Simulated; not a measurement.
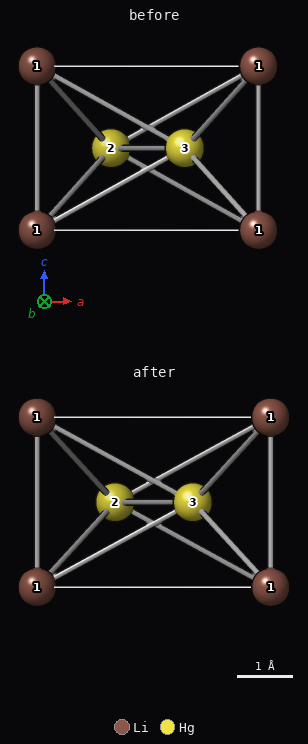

The structure of a crystal of LiHg2 (a generated structure, set up in P6/mmm) (coarse preliminary run) before (top) and after (bottom) a relaxation, at one scale.

A ball-and-stick model of the cell of the calculation, seen along the b axis.

Method: DFT PBE, scalar-relativistic, plane waves, PAW. Settings: plane-wave cutoff 420 eV; k-point mesh 6 × 6 × 6; occupations gaussian; smearing width 0.1 eV; no spin polarisation; cell and atoms relaxed; force threshold 0.05 eV/Å; at most 80 steps.

### Summarise the run.

The energy falls by 81.9 meV per atom in 2 accepted moves (3 points after the start). All forces vanish by symmetry, so only the cell relaxes. Pressure: 9.70 GPa at the start and 0.32 GPa at the end. The SCF was repeated once at an unchanged geometry on a basis and grid sized afresh for the cell, which shifted the energy by 0.6 meV per atom at most. The atoms keep their places relative to the cell (all moves are under 0.005 Å). The volume changes by +15.2 %, with a = b 4.673 → 4.929 Å (+5.5 %), c 3.002 → 3.109 Å (+3.5 %). Among the contacts that change: Li1–Hg2 3.088 → 3.242 Å, Hg2–Hg3 2.698 → 2.846 Å, Li1–Li1 3.002 → 3.109 Å, Hg2–Hg2 3.002 → 3.109 Å. The space group stays P6/mmm (No. 191).

Run time: a run of the PBE cell relaxation behind this (3 atoms in its input) took 9 s (wall time) on one thread (processor not recorded). The program was a development build.
